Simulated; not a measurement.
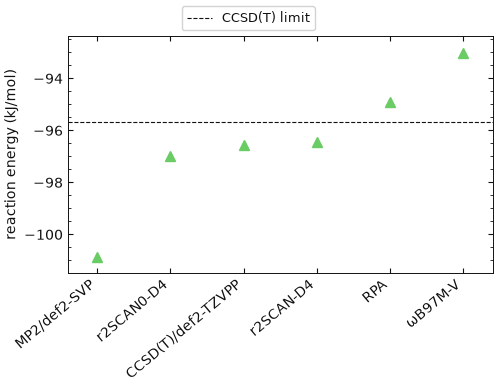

Electronic reaction energy of C₂H₇AlOS (C[CH2][Al]([OH])[SH]) + CH₅N (CN) → CH₆AlNOS (C[NH][Al]([OH])[SH]) + C₂H₆ (CC) (SMILES in brackets) at several levels (functionals in def2-TZVPP unless a basis is named), isolated molecules at PBE0-D4 triple-zeta geometries, minima by their frequencies, no zero-point or thermal terms. The line is frozen-core CCSD(T) at the basis limit (MP2 extrapolated from triple and quadruple zeta, plus CCSD(T) less MP2 in a smaller set). RPA holds a correlation term that converges slowly with the basis, so part of the distance to the limit is basis error. The distance of MP2/def2-SVP and CCSD(T)/def2-TZVPP to the limit includes basis error.

**Which level comes closest to the line (CCSD(T) limit), and which misses most?**

Closest r2SCAN-D4 (−96.4 kJ/mol), against −95.7 kJ/mol; farthest MP2/def2-SVP (−100.9 kJ/mol).

**Give the values.**

```csv
level,kJ/mol,less CCSD(T) limit
MP2/def2-SVP,−100.9,−5.2
r2SCAN0-D4,−97.0,−1.3
CCSD(T)/def2-TZVPP,−96.6,−0.9
r2SCAN-D4,−96.4,−0.7
RPA,−94.9,0.8
ωB97M-V,−93.0,2.7
CCSD(T) limit,−95.7,0.0
```

Note: one conformer of each flexible molecule.
